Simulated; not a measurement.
# Thickness series of a NiSi2/AlP/CoSi2 junction, part 2 of 7

How fast does the current through NiSi2/AlP/CoSi2 fall with each added layer? The lower electrode is NiSi2 fluorite(111) turned by 180 degrees (type B), the upper one CoSi2 fluorite(111) turned by 180 degrees (type B); the barrier is AlP zinc blende(111) (whole bilayers). In the first transport cell, after relaxation, the nearest pair of electrode and barrier is Si–P at 2.30 Å, along the normal, at the lower face and Si–Al at 2.54 Å, along the normal, at the upper one. All share a net of side 3.896 Å, which strains the lower electrode by +1.5 %, the upper one by +2.8 % and the barrier by +0.0 %, against typed lattice constants near PBE's. The first steps treat the bulk electrodes alone.

PBE DFT, plane waves, PAW files (the session's first sound run).

So far: The structure; Layer spacing of the electrode.

### 3. Layer spacing of the electrode

System of this step: CoSi2. It takes space group R-3m (No. 166, trigonal). Conventional cell: a = 3.896 Å, b = 3.896 Å, c = 9.102 Å, α = 90.00°, β = 90.00°, γ = 120.00°. Nearest to Si lie 4 Co at 2.28 to 2.37 Å. Co has 8 Si at 2.28 to 2.37 Å nearest. Farther neighbours are not listed.

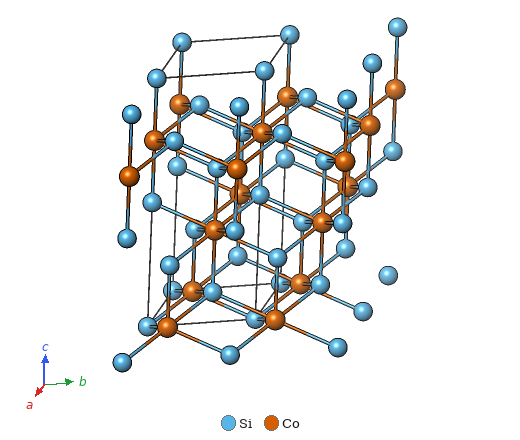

The cell of this step (silicon blue, cobalt orange). Bonds to atoms that aren't drawn are left out. 2×2×1 cells are drawn. Some periodic images of atoms are drawn too.

The electrode is held to the junction's net and relaxed along the normal; its spacing is used for the ideal lead layers.

Contents of input.yaml:

```yaml
crystal:
  lattice:
    - [3.896, 0.0, 0.0]
    - [-1.948, 3.3740349731, 0.0]
    - [0.0, 0.0, 9.102198532]
  atoms:
    - { symbol: Si, position: [0.0, 0.0, 0.0] }
    - { symbol: Co, position: [0.6666666667, 0.3333333333, 0.0833333333] }
    - { symbol: Si, position: [0.3333333333, 0.6666666667, 0.1666666667] }
    - { symbol: Si, position: [0.6666666667, 0.3333333333, 0.3333333333] }
    - { symbol: Co, position: [0.3333333333, 0.6666666667, 0.4166666667] }
    - { symbol: Si, position: [0.0, 0.0, 0.5] }
    - { symbol: Si, position: [0.3333333333, 0.6666666667, 0.6666666667] }
    - { symbol: Co, position: [0.0, 0.0, 0.75] }
    - { symbol: Si, position: [0.6666666667, 0.3333333333, 0.8333333333] }
kpoints:
  mp_grid: { grid: [12, 12, 3] }
scf:
  occupations: { method: fermi_dirac, width: 0.1 }
  max_iter: 150
hamiltonian:
  xc: pbe
relax:
  f_tol: 0.01
  max_steps: 40
  cell: { fix: [a, b, angles] }
```

Run with:

```bash
$ dft run input.yaml --threads 8 --pin off --max-ram 24576MiB --backend cpu --events-out ev --progress --plain --runs-dir out
```

Numbers of over 12 decimals in the logs are rounded to 6 here.

What it wrote:

```text
[...]
Crystal: 9 atoms, lattice volume = 119.651 Å³
Basis set: ecut = 420 eV, 2359 PW (Γ), exchange–correlation on 54×54×128 points (8 copies of the dense FFT grid, shifted against one another)
Bands: 47, of which v1, the nominal top of the filled ones, is band 38 counted from 1 (37 counted from 0)
Symmetry: 36 space group operations
[...]
k-points: 50 of 432
[...]
SCF iter   1: F=—  HF=-19197.361780 eV  |F-HF|=—  |Δ(HF+E_count)|=         —  Δρ=3.36e-3  dr2=1.41e-2  ethr=1.77e-3  ⟨swp⟩=7.3  Hψ=9896  notcnv=0  defer=9
[...]
SCF iter   9: F=-19197.362935 eV  HF=-19197.362935 eV  |F-HF|=2.63e-8  |Δ(HF+E_count)|=   1.65e-8  Δρ=6.09e-6  dr2=3.16e-8  ethr=1.33e-10  ⟨swp⟩=3.0  Hψ=7719  notcnv=0
SCF 1 converged in 9 iterations: F = -19197.362935 eV  dr2 = 3.16e-8
[...]
relax step   1: F+E_penalty+E_count = -19197.36293515 eV  Δ(F+E_penalty+E_count) = +0.000e0 eV  max|allowed force component| = 4.585e-1 eV/Å  Δτ_max = 0.0000 Å  P = -5.328 GPa  Ω = 119.651 Å³  fix = [a, b, alpha, beta, gamma]  reactions: a -10.026, b -10.026 GPa  (9 SCF iters, dr2 threshold 1.00e-7 eV, accepted)
Crystal: 9 atoms, lattice volume = 119.784 Å³
[...]
SCF iter   6: F=-19197.397410 eV  HF=-19197.397410 eV  |F-HF|=4.19e-9  |Δ(HF+E_count)|=   4.57e-9  Δρ=2.82e-6  dr2=1.26e-8  ethr=1.49e-10  ⟨swp⟩=1.5  Hψ=7086  notcnv=0
SCF 2 converged in 6 iterations: F = -19197.397410 eV  dr2 = 1.26e-8
relax step   2: F+E_penalty+E_count = -19197.39740995 eV  Δ(F+E_penalty+E_count) = -3.447e-2 eV  max|allowed force component| = 2.755e-1 eV/Å  Δτ_max = 0.0145 Å  P = -5.690 GPa  Ω = 119.784 Å³  energy of the carried Pulay correction = -5.591e-5 eV  fix = [a, b, alpha, beta, gamma]  reactions: a -9.673, b -9.673 GPa  (6 SCF iters, dr2 threshold 9.00e-7 eV, accepted)
Crystal: 9 atoms, lattice volume = 119.852 Å³
[...]
SCF iter   6: F=-19197.417574 eV  HF=-19197.417574 eV  |F-HF|=1.96e-9  |Δ(HF+E_count)|=   2.25e-8  Δρ=3.04e-6  dr2=8.48e-9  ethr=1.11e-10  ⟨swp⟩=1.9  Hψ=7076  notcnv=0
SCF 3 converged in 6 iterations: F = -19197.417574 eV  dr2 = 8.48e-9
relax step   3: F+E_penalty+E_count = -19197.41757407 eV  Δ(F+E_penalty+E_count) = -2.016e-2 eV  max|allowed force component| = 2.064e-3 eV/Å  Δτ_max = 0.0239 Å  P = -5.931 GPa  Ω = 119.852 Å³  energy of the carried Pulay correction = -8.455e-5 eV  fix = [a, b, alpha, beta, gamma]  reactions: a -8.949, b -8.949 GPa  (6 SCF iters, dr2 threshold 9.00e-7 eV, accepted)
[...]
relax step   4: F+E_penalty+E_count = -19197.41756400 eV  Δ(F+E_penalty+E_count) = +1.007e-5 eV  max|allowed force component| = 3.425e-4 eV/Å  Δτ_max = 0.0002 Å  P = -5.992 GPa  Ω = 119.899 Å³  energy of the carried Pulay correction = -1.044e-4 eV  fix = [a, b, alpha, beta, gamma]  reactions: a -8.974, b -8.974 GPa  (6 SCF iters, dr2 threshold 2.75e-8 eV, accepted)
[...]
SCF iter   6: F=-19197.417667 eV  HF=-19197.417667 eV  |F-HF|=3.64e-12  |Δ(HF+E_count)|=  1.02e-10  Δρ=1.38e-7  dr2=1.42e-11  ethr=1.00e-12  ⟨swp⟩=4.0  Hψ=7408  notcnv=0
SCF 5 converged in 6 iterations: F = -19197.417667 eV  dr2 = 1.42e-11
relax step   5: F+E_penalty+E_count = -19197.41766693 eV  Δ(F+E_penalty+E_count) = -1.029e-4 eV  max|allowed force component| = 3.347e-4 eV/Å  Δτ_max = 0.0000 Å  P = -5.991 GPa  Ω = 119.899 Å³  fix = [a, b, alpha, beta, gamma]  reactions: a -8.974, b -8.974 GPa  stress off target by 2.66e-2 GPa on what of the cell is left free  SCF on the basis re-selected at this cell (its energy is not comparable with the rows above)  (6 SCF iters)
[...]
SCF converged after 6 iterations
Free energy (F): -19197.417667 eV
[...]
Internal energy: -19197.311259 eV  (E = F + TS)
E sigma→0 (E₀):  -19197.364463 eV
Entropy (-TS):   -0.106408 eV (-11.823 meV/atom)
Fermi energy:    12.250015 eV
[...]
--- Forces (eV/Å), atoms counted from 1 ---
  atom   1  Si    -0.00000000    -0.00000000     0.00033468
  atom   2  Co    -0.00000000    -0.00000000     0.00000000
  atom   3  Si     0.00000000     0.00000000    -0.00033468
  atom   4  Si    -0.00000000    -0.00000000     0.00033468
  atom   5  Co     0.00000000     0.00000000    -0.00000000
  atom   6  Si     0.00000000     0.00000000    -0.00033468
  atom   7  Si    -0.00000000    -0.00000000     0.00033468
  atom   8  Co     0.00000000     0.00000000     0.00000000
  atom   9  Si     0.00000000     0.00000000    -0.00033468
  max |Σ_I F_I| component: 2.47e-17 eV/Å
--- Stress (GPa, compression-positive) ---
       -8.973744      -0.000000       0.000000
        0.000000      -8.973744      -0.000000
        0.000000      -0.000000      -0.026583
  P = ⅓ Tr σ = -5.9914 GPa (-59.914 kbar)
--- Relaxed structure (4 steps of the walk, 4 accepted, 1 SCFs on fresh bases) ---
[...]
cell:  # Å, volume = 119.8991 Å³
    - [3.896000, 0, 0]
    - [-1.948000, 3.374035, 0]
    - [0, 0, 9.121101]
  atoms:
    - { symbol: Si, position: [-7.254684042861251e-19, 0, 0.00419539] }
    - { symbol: Co, position: [0.666667, 0.333333, 0.083333] }
    - { symbol: Si, position: [0.333333, 0.666667, 0.162471] }
    - { symbol: Si, position: [0.666667, 0.333333, 0.337529] }
    - { symbol: Co, position: [0.333333, 0.666667, 0.416667] }
    - { symbol: Si, position: [7.254684042861246e-19, 0, 0.495805] }
    - { symbol: Si, position: [0.333333, 0.666667, 0.670862] }
    - { symbol: Co, position: [0, 0, 0.750000] }
    - { symbol: Si, position: [0.666667, 0.333333, 0.829138] }
```

Run time: 11 s. Hardware: 8 threads of Arm Neoverse V1, shared host; peak memory 0.74 GiB.

This run has no spin polarisation, although Co can carry a moment.

The steps of the relaxation:

```csv
step,energy less that of the first step (eV),largest force component (eV/Å),pressure (GPa),volume (Å³)
1,0.0000,0.4585,-5.33,119.65
2,-0.0345,0.2755,-5.69,119.78
3,-0.0546,0.0021,-5.93,119.85
4,-0.0546,0.0003,-5.99,119.90
5*,-0.0547,0.0003,-5.99,119.90
```

Relaxation steps marked * repeat the geometry before them on a plane-wave basis chosen anew for their cell, so energy and pressure can jump there.

The run keeps the 36 symmetry operations that it works with, so distortions that break them were not tested.

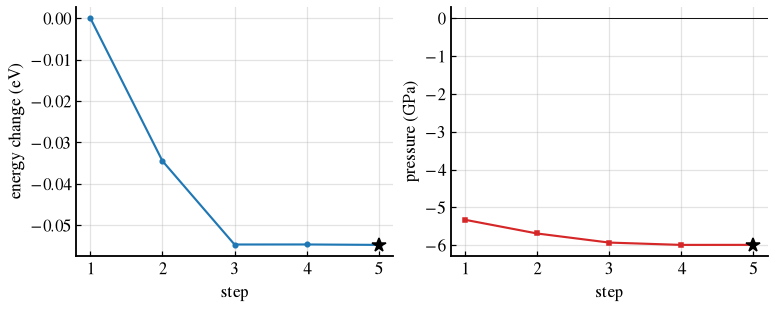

Energy and pressure along the relaxation. Stars mark steps on a basis chosen anew.

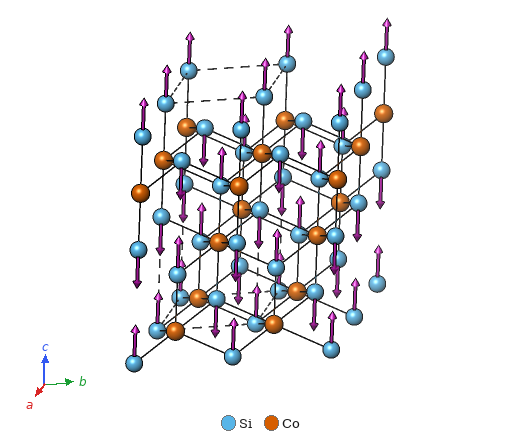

Displacements in the relaxation, exaggerated, measured against the changing cell; the longest in the cell stands for 0.04 Å. Bonds to atoms that aren't drawn are left out. 2×2×1 cells are drawn. Some periodic images of atoms are drawn too.

```csv
"conventional cell, symmetrised",before,after,change
a (Å),3.896,3.896,-0.0 %
b (Å),3.896,3.896,-0.0 %
c (Å),9.102,9.121,+0.2 %
volume (Å³/atom),13.29,13.32,+0.2 %
```

The atoms that moved most (Å, as changes of fractional coordinates times the final cell):

```csv
atom,dx,dy,dz,length
Si3,0.000,0.000,-0.038,0.038
Si1,0.000,0.000,0.038,0.038
Si4,0.000,0.000,0.038,0.038
Si6,0.000,0.000,-0.038,0.038
Si9,0.000,0.000,-0.038,0.038
Si7,0.000,0.000,0.038,0.038
```

This step gave:

| Item | Value |
| --- | --- |
| free energy | -19197.4177 eV |
| Fermi energy | 12.25 eV |
| pressure | -5.991 GPa |

The relaxation ends with a largest force component of 3.4e-4 eV/Å.

(Continued in part 3 of 7.)

[Logs are printed without paths, hosts, clocks, repeated set-up lines and the standing remarks that a program may print on its own settings, such as how far it seeks lower states.]

[Hosts, paths, dates, database ids (printed as entryN), source tags and the programs' standing remarks are cut or masked in the printed files.]
